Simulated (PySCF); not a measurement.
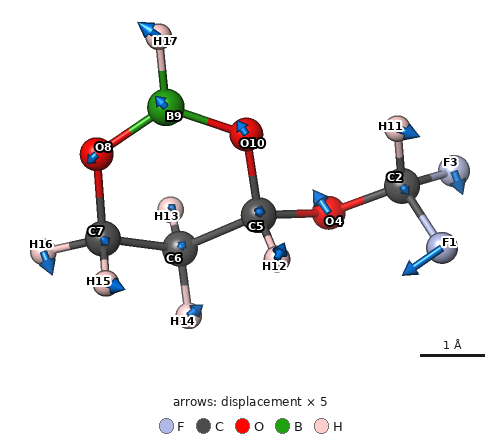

A relaxation of C4H7BF2O3. The starting structure is drawn; blue arrows show the displacements, 5 times their true length. The two geometries are superimposed by the best rigid fit.

A ball-and-stick model, seen at a tilt.

The start comes from GFN2-xTB. Its atoms were then displaced at random by about 0.01 Å.

Computed with PBE0-D3(BJ)/def2-SVP geometry optimisation, gas phase (PySCF 2.14.0, density-fitted response routines). 

Atoms of which element are displaced furthest, and by how much?

Fluorine: up to 0.15 Å, against 0.09 Å for oxygen.

Describe the change and its energy.

The largest move after the best rigid fit is that of F1, 0.15 Å. By element the largest moves are F 0.15 Å, O 0.09 Å, H 0.08 Å, B 0.05 Å, C 0.04 Å. Some distances before and after: C2–O4 1.315 → 1.363 Å, O8–B9 1.316 → 1.354 Å, O4–C5 1.432 → 1.395 Å, C5–O10 1.381 → 1.405 Å. Bond angles that change, for instance: F1–C2–F3 105.2° → 108.2°, O8–B9–O10 124.4° → 122.3°. The energy falls by 14.4 kJ/mol in 11 geometry steps. Cost: 5.1 min on 1 thread of Arm Neoverse N1 (shared host).
